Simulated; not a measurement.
**Cs2Cl: a trial structure relaxed**

Aim: relax Cs2Cl from this start, marcasite type (Pnnm, No. 58), and see where it ends.

Program: an electronic-structure code. Level of theory: DFT r2SCAN, scalar-relativistic, plane waves, PAW. These are calculated values, not measurements.

### 1 The system as given

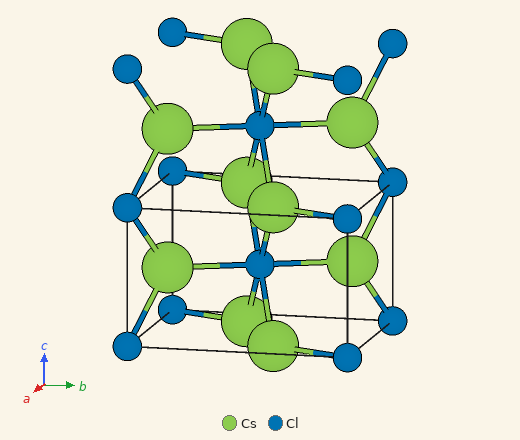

The starting structure, seen slightly off an axis (caesium green, chlorine blue). 1×1×2 cells are drawn. Atoms on the faces are drawn again on the opposite ones.

Coordinates:

```cif
data_structure
_symmetry_space_group_name_H-M 'Pnnm'
_symmetry_Int_Tables_number 58
_cell_length_a 6.1212
_cell_length_b 7.4709
_cell_length_c 4.6639
_cell_angle_alpha 90.000
_cell_angle_beta 90.000
_cell_angle_gamma 90.000
_cell_volume 213.28
loop_
_atom_site_label
_atom_site_type_symbol
_atom_site_symmetry_multiplicity
_atom_site_Wyckoff_symbol
_atom_site_fract_x
_atom_site_fract_y
_atom_site_fract_z
_atom_site_occupancy
Cs1 Cs 4 g 0.20040 0.37870 0.00000 1
Cl1 Cl 2 a 0.00000 0.00000 0.00000 1
```

### 2 A first look at the start

Input file input.yaml:

```yaml
crystal:
  lattice:
    - [6.1212379469, 0.0, 0.0]
    - [0.0, 7.4709236752, 0.0]
    - [0.0, 0.0, 4.6638528064]
  atoms:
    - { symbol: Cs, position: [0.2004, 0.3787, 0.0] }
    - { symbol: Cs, position: [0.7996, 0.6213, 0.0] }
    - { symbol: Cs, position: [0.7004, 0.1213, 0.5] }
    - { symbol: Cs, position: [0.2996, 0.8787, 0.5] }
    - { symbol: Cl, position: [0.0, 0.0, 0.0] }
    - { symbol: Cl, position: [0.5, 0.5, 0.5] }
basis:
  ecutwfc: 500
kpoints:
  mp_grid: { grid: [4, 4, 4] }
hamiltonian:
  xc: r2scan
scf:
  occupations: { method: gaussian, width: 0.1 }
  lower_state_search: "off"
output:
  forces: true
  stress: true
  eigenvalues: true
```

Run with:

```
dft run input.yaml --threads 1 --pin off --max-ram 2560MiB --backend cpu --events-out ev --progress --plain --runs-dir out
```

Log:

```text
Warning: RAYON_NUM_THREADS=1 ignored (pool sized by the plan → 1); use --threads N
Engine: dft, x86_64-unknown-linux-gnu
Pseudopotentials: kind: paw
Pseudopotential: Cs, paw, valence charge 9, recommended cutoff 500 eV (meta_gga), Cs.paw
Pseudopotential: Cl, paw, valence charge 7, recommended cutoff 500 eV (meta_gga), Cl.paw
Functional definition: r2SCAN
  parameter k0 = 0.174
  parameter k1 = 0.065
  parameter a1 = 4.9479
  exchange = r2scan_x(k0 = k0, k1 = k1, a1 = a1)
  correlation = r2scan_c
Crystal: 6 atoms, lattice volume = 213.284 Å³
Basis set: ecut = 500 eV, 5413 PW (Γ), exchange–correlation on 180×240×144 points (64 copies of the dense FFT grid, shifted against one another)
Bands: 31, of which v1, the nominal top of the filled ones, is band 25 counted from 1 (24 counted from 0)
Symmetry: 8 space group operations
Space group: Pnnm (ITA 58), of the structure as read, at distance tolerance 6.0e-5 Å
k-points: 27 of 64
Non-local potential: Cs, projectors of the file, l = 0: 3, l = 1: 2, l = 2: 2, l = 3: 2
Non-local potential: Cl, projectors of the file, l = 0: 2, l = 1: 2, l = 2: 2
PAW form: soft (Blöchl's): semilocal exchange-correlation on the pseudo side does not see the compensation charge
PAW frozen core: Cs, regenerated for the run's functional (the file was generated under x = pbe(κ = 0.804, μ = 0.2195149727645171), c = pbe(β = 0.06672455060314922))
PAW frozen core: Cl, regenerated for the run's functional (the file was generated under x = pbe(κ = 0.804, μ = 0.2195149727645171), c = pbe(β = 0.06672455060314922))
PAW one-centre angular grid: Cs, 302 points (default); XC on 160 Gauss nodes
PAW one-centre angular grid: Cl, 302 points (default); XC on 160 Gauss nodes
Initial density: superposition of atomic densities (neutral atoms: chi_scale 0, normalization atom), corrected by the library's trained network
Initial wavefunctions: pseudopotential atomic-orbital guess
Functional: x = r2scan, c = r2scan; τ floored in thin density (d = 2e-4 eV/Å³)
SCF iter   1: F=-24914.939578 eV  HF=-24914.815076 eV  |F-HF|=1.25e-1  |Δ(HF+E_count)|=         —  Δρ=6.21e-3  dr2=1.15e-1  dr2_τ=1.30e-2  ethr=1.77e-3  ⟨swp⟩=10.9  Hψ=5167  notcnv=0
preconditioner: auto → Kerker (q_TF=auto, 2.142 Å⁻¹)  [metal: Δε(μ)=0.059 eV  Ē_g=10.204 eV  σ=0.100 eV  W_gap=0.32  n_scr=34 (ndim 8)  ℏωp=15.7 eV  f_vac=0.000  D(μ)=4.15/eV (n_scr^D=20)]
SCF iter   2: F=-24914.960613 eV  HF=-24914.965133 eV  |F-HF|=4.52e-3  |Δ(HF+E_count)|=   1.50e-1  Δρ=4.15e-3  dr2=5.74e-2  dr2_τ=8.00e-4  ethr=2.31e-4  ⟨swp⟩=2.8  Hψ=1933  notcnv=0  defer=14
SCF iter   3: F=-24914.972850 eV  HF=-24914.971371 eV  |F-HF|=1.48e-3  |Δ(HF+E_count)|=   6.24e-3  Δρ=1.09e-3  dr2=4.23e-3  dr2_τ=2.99e-4  ethr=1.15e-4  ⟨swp⟩=2.3  Hψ=1605  notcnv=0  defer=14
SCF iter   4: F=-24914.973182 eV  HF=-24914.972969 eV  |F-HF|=2.14e-4  |Δ(HF+E_count)|=   1.60e-3  Δρ=5.04e-4  dr2=1.27e-3  dr2_τ=2.00e-5  ethr=8.46e-6  ⟨swp⟩=2.0  Hψ=1417  notcnv=0  defer=14
SCF iter   5: F=-24914.973306 eV  HF=-24914.973304 eV  |F-HF|=1.62e-6  |Δ(HF+E_count)|=   3.35e-4  Δρ=1.21e-4  dr2=9.08e-5  dr2_τ=2.03e-6  ethr=2.54e-6  ⟨swp⟩=2.7  Hψ=1579  notcnv=0  defer=14
SCF iter   6: F=-24914.973304 eV  HF=-24914.973306 eV  |F-HF|=1.84e-6  |Δ(HF+E_count)|=   2.21e-6  Δρ=3.98e-5  dr2=1.11e-5  dr2_τ=8.58e-8  ethr=1.82e-7  ⟨swp⟩=2.6  Hψ=1444  notcnv=0  defer=14
SCF iter   7: F=-24914.973307 eV  HF=-24914.973307 eV  |F-HF|=1.98e-8  |Δ(HF+E_count)|=   6.51e-7  Δρ=1.19e-5  dr2=6.91e-7  dr2_τ=9.18e-9  ethr=2.22e-8  ⟨swp⟩=2.5  Hψ=1451  notcnv=0  defer=14
SCF iter   8: F=-24914.973307 eV  HF=-24914.973307 eV  |F-HF|=5.73e-9  |Δ(HF+E_count)|=   1.70e-7  Δρ=3.14e-6  dr2=4.57e-8  dr2_τ=1.49e-9  ethr=2.00e-10  ⟨swp⟩=9.5  Hψ=4248  notcnv=0
SCF 1 converged in 8 iterations: F = -24914.973307 eV  dr2 = 4.57e-8
SCF converged after 8 iterations
Free energy (F): -24914.973307 eV
Harris-Foulkes:  -24914.973307 eV  (|F-HF|=5.73e-9)
Internal energy: -24914.953438 eV  (E = F + TS)
E sigma→0 (E₀):  -24914.963373 eV
Entropy (-TS):   -0.019869 eV (-3.312 meV/atom)
Fermi energy:    9.279266 eV
--- Per-component energies (eV) ---
  E_band       = -164.781954
  E_kinetic    = 914.004041
  E_local      = -1328.722910  (includes V_loc(G=0)·N_el)
  E_nonlocal   = 175.525705
  E_hartree    = 468.276476
  E_xc         = -867.931535
  E_vxc        = -832.142696  (∫ρ·V_xc dr)
  E_paw        = -21706.693875  (= ΣΔE_a)
  E_vpaw       = -69.663049  (= ΣTr[D̂ρ^β])
  E_aug_tail   = 0.000074  (compensation charges beyond the density's cutoff)
  E_vtau       = 39.658713  (kinetic-family band-sum trace: ∫τ·v_τ [+ j·A + Jᵃ·Aᵃ] dr)
  E_ewald      = -2569.338117
  E_core_change = -0.073297  (= ΣΔE_core)
  E_smearing   = -0.019869  (= −TS)
  E_closure    = 0.000000  (closes the sum)
  Σ components = -24914.973307   (vs F -24914.973307, Δ=0.00e0)
--- Forces (eV/Å), atoms counted from 1 ---
  atom   1  Cs     1.24394938    -1.25278873     0.00000000
  atom   2  Cs    -1.24394938     1.25278873     0.00000000
  atom   3  Cs     1.24394938     1.25278873     0.00000000
  atom   4  Cs    -1.24394938    -1.25278873     0.00000000
  atom   5  Cl     0.00000000    -0.00000000     0.00000000
  atom   6  Cl     0.00000000     0.00000000     0.00000000
  max |Σ_I F_I| component: 4.44e-16 eV/Å
--- Stress (GPa, compression-positive) ---
       13.602778       0.000000       0.000000
        0.000000      10.554533       0.000000
        0.000000       0.000000       6.866504
  P = ⅓ Tr σ = 10.3413 GPa (103.413 kbar)
--- Band table (eV; the first three rows and the last of 27) ---
  k-point 0: bands = ["-16.1495", "-15.9509", "-15.3946", "-15.3618", "-9.6583", "-9.3965", "-3.9134", "-3.4217", "-2.9699", "-2.7569", "-2.5507", "-2.2282", "-1.9569", "-1.8893", "-1.8146", "-1.7307", "-1.0232", "-0.8946", "2.6029", "2.6672", "2.6800", "3.1458", "3.1546", "3.4912", "8.2686", "8.6661", "9.8812", "10.2916", "10.7387", "10.7575", "10.8110"]
  k-point 1: bands = ["-16.1026", "-15.9608", "-15.3787", "-15.3554", "-9.6555", "-9.4695", "-3.9057", "-3.5490", "-2.8539", "-2.7188", "-2.5929", "-2.3157", "-2.0490", "-2.0377", "-2.0104", "-1.9452", "-1.0490", "-0.9176", "2.7748", "2.8352", "2.9791", "3.1847", "3.2859", "3.3870", "9.0848", "9.2919", "9.6383", "9.7624", "9.9859", "10.2411", "10.9995"]
  k-point 2: bands = ["-16.0130", "-16.0130", "-15.3558", "-15.3558", "-9.5989", "-9.5989", "-3.7765", "-3.7765", "-2.6968", "-2.6968", "-2.4506", "-2.4506", "-2.2265", "-2.2265", "-2.1890", "-2.1890", "-1.0155", "-1.0155", "3.0589", "3.0589", "3.1757", "3.1757", "3.3413", "3.3413", "9.1749", "9.1749", "9.8283", "9.8283", "10.3077", "10.3077", "11.6547"]
  k-point 26: bands = ["-15.9659", "-15.9659", "-15.4120", "-15.4120", "-9.5948", "-9.5948", "-3.7645", "-3.7645", "-2.8323", "-2.8323", "-2.7332", "-2.7332", "-2.0623", "-2.0623", "-1.8013", "-1.8013", "-1.0428", "-1.0428", "3.0426", "3.0426", "3.1536", "3.1536", "3.2616", "3.2616", "9.5435", "9.5435", "9.7439", "9.7439", "10.0737", "10.0737", "11.4864"]
```

Wall time 16 s (1 thread of INTEL XEON PLATINUM 8581C at 2.30GHz (Emerald Rapids), shared host); peak memory 0.99 GiB.

The probe gives pressure 10.3 GPa, largest force 1.77 eV/Å, gap on this mesh none (metal). Stress or forces are large, so a loose relaxation on a coarse mesh comes first.

[end of part 1 of 3]
